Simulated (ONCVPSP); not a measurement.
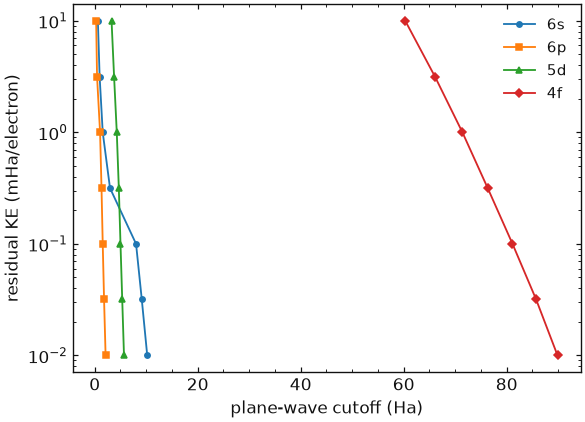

Residual kinetic energy of the pseudo-waves (the first of each channel, and further valence shells) beyond the plane-wave cutoff, as the generator prints it.

Input of ONCVPSP 4.0.1:

```
# ATOM AND REFERENCE CONFIGURATION
# atsym  z   nc   nv     iexc    psfile
  Ce 58.00   11    4  -001012      upf
#
#   n    l    f
    1    0    2.00
    2    0    2.00
    2    1    6.00
    3    0    2.00
    3    1    6.00
    3    2   10.00
    4    0    2.00
    4    1    6.00
    4    2   10.00
    5    0    2.00
    5    1    6.00
    4    3    1.00
    5    2    1.00
    6    0    1.50
    6    1    0.50
#
# PSEUDOPOTENTIAL AND OPTIMIZATION
# lmax
    3
#
#   l,   rc,      ep,       ncon, nbas, qcut
    0    4.66    0.00    5    9    1.60
    1    4.96    0.00    3    7    2.20
    2    4.46    0.00    4    9    3.70
    3    1.56    0.00    4    9   15.80
#
# LOCAL POTENTIAL
# lloc, lpopt,  rc(5),   dvloc0
    4    5    1.00   -1.00
#
# VANDERBILT-KLEINMAN-BYLANDER PROJECTORs
# l, nproj, debl
    0    3    3.10
    1    2    2.80
    2    1    2.80
    3    3    2.90
#
# MODEL CORE CHARGE
# icmod, fcfact, rcfact
    3    3.50    1.05
#
# LOG DERIVATIVE ANALYSIS
# epsh1, epsh2, depsh
   -2.00    5.00    0.02
#
# OUTPUT GRID
# rlmax, drl
    6.00    0.01
#
# TEST CONFIGURATIONS
# ncnf
    4
# nvcnf
#   n    l    f
    4
    4    3    1.00
    5    2    1.00
    6    0    2.00
    6    1    0.00
#
    4
    4    3    1.00
    5    2    1.00
    6    0    1.00
    6    1    0.00
#
    4
    4    3    1.00
    5    2    1.00
    6    0    0.00
    6    1    0.00
#
    4
    4    3    2.00
    5    2    1.00
    6    0    0.00
    6    1    0.00
#
```

Command:
```bash
oncvpsp.x < Ce.dat > Ce.out
```

Functional and relativity: LDA (Perdew-Wang 92), scalar-relativistic.

> Which cutoffs does the potential need for its occupied states?

71 Ha for 1 mHa and 81 Ha for 0.1 mHa per electron. The first is set by 4f.

> At which cutoff does each wave reach 1 mHa per electron?

4f: 71 Ha; 5d: 4.3 Ha; 6s: 1.6 Ha; 6p: 1.0 Ha.

> Which wave is the hardest at 1 mHa per electron, and which settings govern it?

4f, with rc = 1.56 bohr and qcut = 15.8 1/bohr. The optimisation minimises, but can't always remove, the kinetic energy above qcut²/2 = 124.8 Ha, and a larger rc would as a rule soften the wave at some cost in transferability.

The potential isn't sound: its ghost test gives GHOST(-) flagged for s at -227.8 eV, p at -243.8 eV, p at -15.2 eV; GHOST(+) flagged for s at 89.6 eV, s at 192.7 eV, p at 65.3 eV, d at 27.8 eV (flags above 300 eV left out).

Cost: the ONCVPSP run behind this took 8.8 s of wall time on one thread (processor not recorded).
